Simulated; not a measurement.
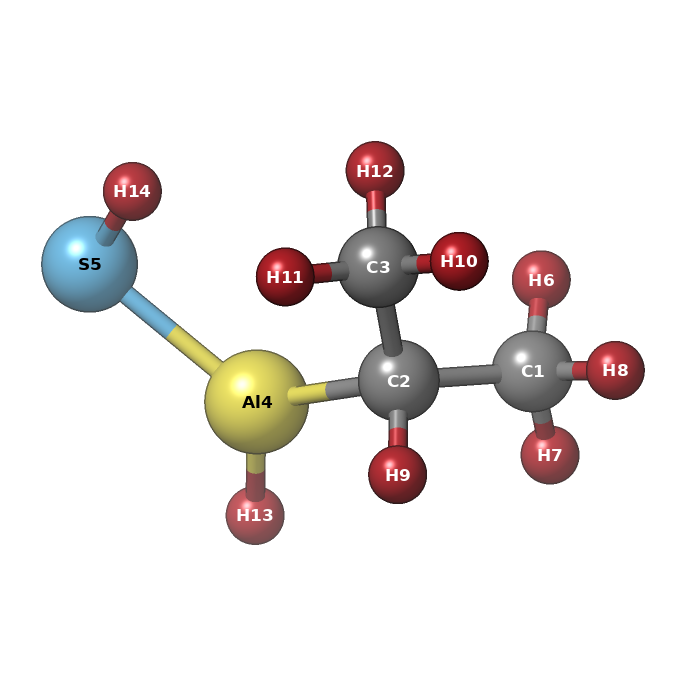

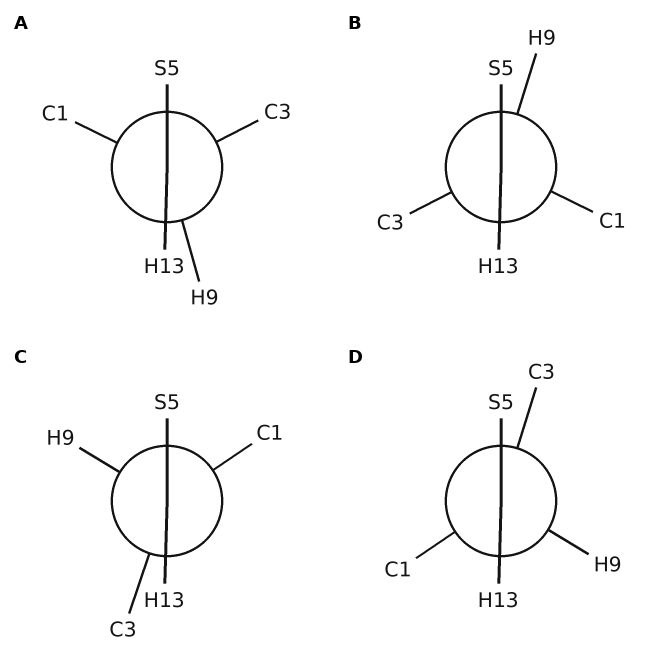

Depth is shown by fading: the farther an atom, the more it takes the colour of the background. Bonds that would overlap in a projection are set slightly apart. The computed structure is the end point of a PBE-D4/def2-SVP optimisation. No frequency run is at hand to confirm it as a minimum.

Q: Which Newman projection shows the view along Al4–C2, with Al4 in front?

A: D. The torsion angle S5–Al4–C2–C1 is −124°, anticlinal.

The calculation behind this (14 atoms in its input) took 42 s (wall time) on 4 threads of Arm Neoverse V1. The host was shared, and the program was a development build.
